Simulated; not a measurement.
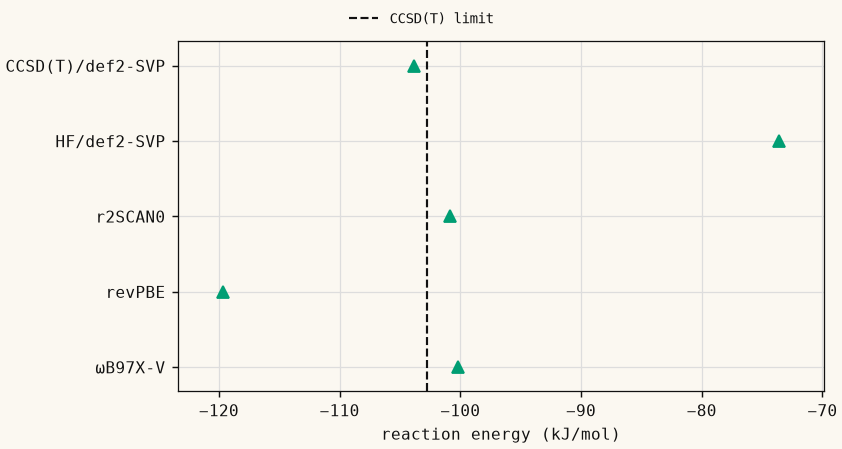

Electronic reaction energy of C₂H₇AlS ([CH3][AlH][S]C) + CH₃ ([CH3]) [doublet] → C₂H₆AlS ([CH3][Al][S]C) [doublet] + CH₄ (C) (SMILES in brackets) at several levels (functionals in def2-TZVPP unless a basis is named), isolated molecules at PBE0-D4 triple-zeta geometries, minima by their frequencies, no zero-point or thermal terms. The line is frozen-core CCSD(T) at the basis limit (MP2 extrapolated from triple and quadruple zeta, plus CCSD(T) less MP2 in a smaller set). No dispersion term is added to r2SCAN0 and revPBE. The distance of CCSD(T)/def2-SVP and HF/def2-SVP to the limit includes basis error.

What do zero-point energy and temperature add?

Answer. Zero-point change 19.8 kJ/mol; at 298.15 K and 1 bar the CCSD(T) limit plus thermal terms gives an enthalpy of reaction of −84.0 and a free energy of −84.7 kJ/mol (harmonic PBE0-D4 modes, ideal gas).

Which level comes closest to the line (CCSD(T) limit), and which misses most?

Answer. Closest CCSD(T)/def2-SVP (−103.9 kJ/mol), against −102.7 kJ/mol; farthest HF/def2-SVP (−73.6 kJ/mol).

Known limits of this run: one conformer of each flexible molecule.
